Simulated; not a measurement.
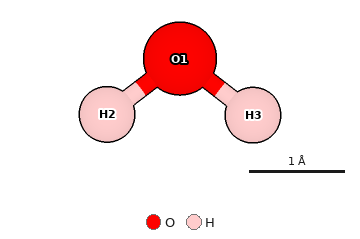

Fig. 1: The structure as given in the input (ball-and-stick view, seen on its broad side; atoms are numbered from 1 in the order of the input). Bond lengths as drawn: H–O 0.97 Å.

Geometry relaxation, with input and output: H2O

System: H2O.
Method: RHF/def2-SVPD.

Figures and captions count atoms from 1; the log counts them from 0 in places.

Input file
```yaml
crystal:
  periodic: [false, false, false]
  atoms:
    - { symbol: O, position_ang: [0.0, 0.0, -0.00315] }
    - { symbol: H, position_ang: [0.768782, 0.0, 0.591575] }
    - { symbol: H, position_ang: [-0.768782, 0.0, 0.591575] }
basis:
  gaussian: { orbitals: def2-SVPD }
hamiltonian:
  xc: hf
output:
  forces: true
relax:
  f_tol: 0.003
  max_steps: 120
```

Machine: 1 thread of Arm Neoverse V2, 128 GiB of memory available, shared host.

Run as:
```bash
dft run input.yaml --threads 1 --pin off --max-ram 2560MiB --backend cpu --events-out ev --progress --plain --runs-dir out
```

Output
```
The last accepted step is kept in [file] (removed where the run ends without a failure and the disk answers)
Engine: dft, aarch64-unknown-linux-gnu
Functional definition: HF
  exchange = exact_x
  correlation = 0
332 factors; their error is unknown
mean field evaluation 1: about -2065.5387 eV, gradient 3.1e1 eV
mean field evaluation 2: about -2066.6157 eV, gradient 1.9e1 eV
mean field evaluation 4: about -2067.2548 eV, gradient 3.1e-1 eV
mean field evaluation 8: about -2067.3306 eV, gradient 6.2e-4 eV
mean field -2067.33057993 eV, -75.9729975256 hartree, gradient 1.2e-5 eV, S^2 0.000000; 0 other end points of the search recorded, 0 dependent functions left out
the calculation of the forces begins
reference -2067.33057993 eV, -75.9729975256 hartree; 5, 5 occupied and 34, 34 virtual orbitals, 332 factors
relax step   1: F+E_penalty+E_count = -2067.33057993 eV  Δ(F+E_penalty+E_count) = +0.000e0 eV  max|allowed force component| = 2.019e0 eV/Å  Δτ_max = 0.0000 Å  (29 SCF iters, accepted)
these checks for a lower state are left out or cut short: starts, cluster_reference, orbital_swaps, neighbouring_geometries, increment
332 factors; their error is unknown
mean field evaluation 16: about -2067.3748 eV, gradient 1.1e-4 eV
mean field -2067.37479544 eV, -75.9746224153 hartree, gradient 5.8e-6 eV, S^2 0.000000; 0 other end points of the search recorded, 0 dependent functions left out
the calculation of the forces begins
reference -2067.37479544 eV, -75.9746224153 hartree; 5, 5 occupied and 34, 34 virtual orbitals, 332 factors
relax step   2: F+E_penalty+E_count = -2067.37479544 eV  Δ(F+E_penalty+E_count) = -4.422e-2 eV  max|allowed force component| = 5.080e-1 eV/Å  Δτ_max = 0.0170 Å  (26 SCF iters, accepted)
these checks for a lower state are left out or cut short: starts, cluster_reference, orbital_swaps, neighbouring_geometries, increment
332 factors; their error is unknown
mean field -2067.37714843 eV, -75.9747088864 hartree, gradient 6.0e-6 eV, S^2 0.000000; 0 other end points of the search recorded, 0 dependent functions left out
the calculation of the forces begins
reference -2067.37714843 eV, -75.9747088864 hartree; 5, 5 occupied and 34, 34 virtual orbitals, 332 factors
relax step   3: F+E_penalty+E_count = -2067.37714843 eV  Δ(F+E_penalty+E_count) = -2.353e-3 eV  max|allowed force component| = 6.684e-2 eV/Å  Δτ_max = 0.0053 Å  (27 SCF iters, accepted)
these checks for a lower state are left out or cut short: starts, cluster_reference, orbital_swaps, neighbouring_geometries, increment
332 factors; their error is unknown
mean field evaluation 32: about -2067.3775 eV, gradient 5.9e-6 eV
mean field -2067.37753790 eV, -75.9747231989 hartree, gradient 5.9e-6 eV, S^2 0.000000; 0 other end points of the search recorded, 0 dependent functions left out
the calculation of the forces begins
reference -2067.37753790 eV, -75.9747231989 hartree; 5, 5 occupied and 34, 34 virtual orbitals, 332 factors
relax step   4: F+E_penalty+E_count = -2067.37753790 eV  Δ(F+E_penalty+E_count) = -3.895e-4 eV  max|allowed force component| = 3.640e-3 eV/Å  Δτ_max = 0.0039 Å  (28 SCF iters, accepted)
these checks for a lower state are left out or cut short: starts, cluster_reference, orbital_swaps, neighbouring_geometries, increment
332 factors; their error is unknown
mean field -2067.37753854 eV, -75.9747232225 hartree, gradient 5.9e-6 eV, S^2 0.000000; 0 other end points of the search recorded, 0 dependent functions left out
the calculation of the forces begins
reference -2067.37753854 eV, -75.9747232225 hartree; 5, 5 occupied and 34, 34 virtual orbitals, 332 factors
relax step   5: F+E_penalty+E_count = -2067.37753854 eV  Δ(F+E_penalty+E_count) = -6.408e-7 eV  max|allowed force component| = 1.626e-5 eV/Å  Δτ_max = 0.0002 Å  (28 SCF iters, accepted)
```

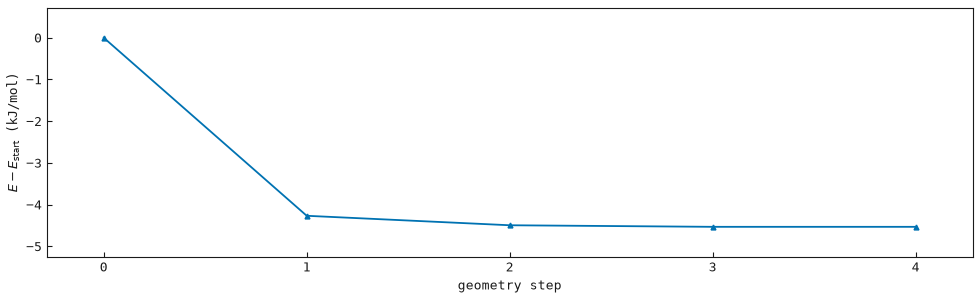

Fig. 2: Progress of the relaxation, step by step (the first geometry is step 0 here and step 1 in the log).

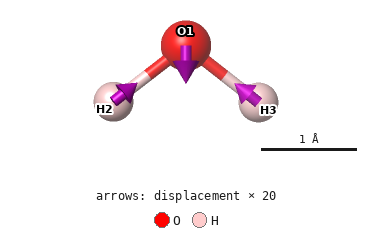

Fig. 3: The starting structure with the displacements as pink arrows, magnified 20 times (ball-and-stick view, seen on its broad side). The two geometries are laid on each other by the best rigid fit. Over 4 geometry steps the energy falls by 4.53 kJ/mol. Largest force component: 2 eV/Å at the start, under 0.0001 eV/Å at the end. The atom that moves furthest after the best rigid fit is O1 (0.020 Å). Largest moves by element: O 0.020 Å, H 0.016 Å. Among the contacts that change: O1–H2 0.972 → 0.943 Å. (Atoms are counted from 1 in the order of the input.)

```
332 factors; their error is unknown
mean field -2067.37753854 eV, -75.9747232225 hartree, gradient 5.9e-6 eV, S^2 0.000000; 1 other end points of the search recorded, 0 dependent functions left out
the calculation of the forces begins
reference -2067.37753854 eV, -75.9747232225 hartree; 5, 5 occupied and 34, 34 virtual orbitals, 332 factors
Total energy: -2067.37753854 eV, -75.9747232225 hartree
Atom 0 at    -0.000000     0.000000     0.017128 Å, force    -0.000000     0.000000    -0.000005 eV/Å
Atom 1 at     0.756001    -0.000000     0.581436 Å, force     0.000016    -0.000000     0.000002 eV/Å
Atom 2 at    -0.756001    -0.000000     0.581436 Å, force    -0.000016    -0.000000     0.000002 eV/Å
Dipole moment:    -0.000000     0.000000     0.413078 e Å
```

Trajectory as extended XYZ (Å, eV, eV/Å), 5 frames, from step=1 to step=5
```
3
Properties=species:S:1:pos:R:3:forces:R:3 step=1 energy=-2067.33058
O     0.0000    0.0000   -0.0032    0.0000   0.0000   2.0188
H     0.7688    0.0000    0.5916   -1.1711   0.0000  -1.0094
H    -0.7688    0.0000    0.5916    1.1711   0.0000  -1.0094
3
Properties=species:S:1:pos:R:3:forces:R:3 step=2 energy=-2067.37480
O     0.0000    0.0000    0.0086    0.0000   0.0000   0.5080
H     0.7529    0.0000    0.5857   -0.1537   0.0000  -0.2540
H    -0.7529    0.0000    0.5857    0.1537   0.0000  -0.2540
3
Properties=species:S:1:pos:R:3:forces:R:3 step=3 energy=-2067.37715
O     0.0000    0.0000    0.0139    0.0000   0.0000   0.0668
H     0.7522    0.0000    0.5830    0.0608   0.0000  -0.0334
H    -0.7522    0.0000    0.5830   -0.0608   0.0000  -0.0334
3
Properties=species:S:1:pos:R:3:forces:R:3 step=4 energy=-2067.37754
O     0.0000    0.0000    0.0170    0.0000   0.0000   0.0006
H     0.7558    0.0000    0.5815    0.0036   0.0000  -0.0003
H    -0.7558    0.0000    0.5815   -0.0036   0.0000  -0.0003
3
Properties=species:S:1:pos:R:3:forces:R:3 step=5 energy=-2067.37754
O     0.0000    0.0000    0.0171    0.0000   0.0000   0.0000
H     0.7560    0.0000    0.5814    0.0000   0.0000   0.0000
H    -0.7560    0.0000    0.5814    0.0000   0.0000   0.0000
```

Summary

```csv
quantity,value
outcome,converged
total energy,−2067.3775 eV
mean-field energy,−2067.3775 eV
largest force (length of the vector) at the end,under 0.001 eV/Å
wall time,0.57 s
peak memory,0.09 GiB
```
